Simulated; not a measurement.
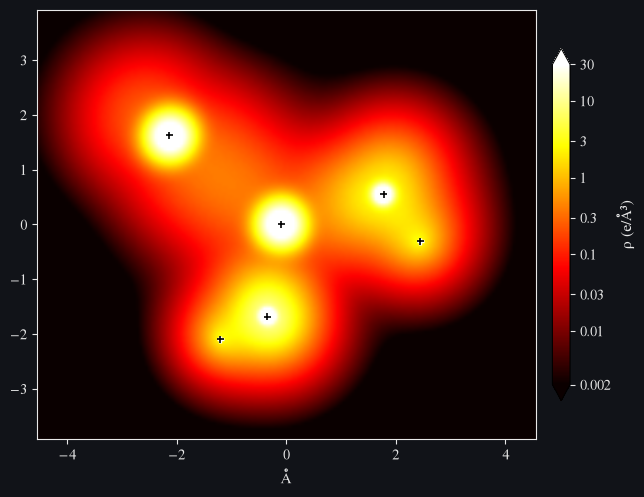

The total electron density on a plane through atoms (crosses mark nuclei in the plane).

These are results of an electronic-structure code, RKS PBE0-D4/def2-TZVPP, not measurements.

Candidates:
A. CH7BOSi (SMILES B[SiH2]OC)
B. BGeH5O (SMILES B[O][GeH3])
C. CH6Al2O (SMILES [CH3][Al]([OH])[AlH2])

> Which system is this?

Candidate C: CH6Al2O on the plane of atoms C1, Al2 and Al4, which holds C, Al, O and H. Al–O (1.71 Å): the density is about 0.89 e/Å³ at the midpoint. C–Al (1.95 Å): ρ is about 0.72 e/Å³ halfway.

Timing: 3 timed runs behind this (PBE0-D4/def2-TZVPP single point; inputs of 8 to 11 atoms) took 2.9 to 3.9 s of wall time each, on 2 threads of Arm Neoverse V1 or Arm Neoverse V2. The hosts were shared, and the program was a development build.
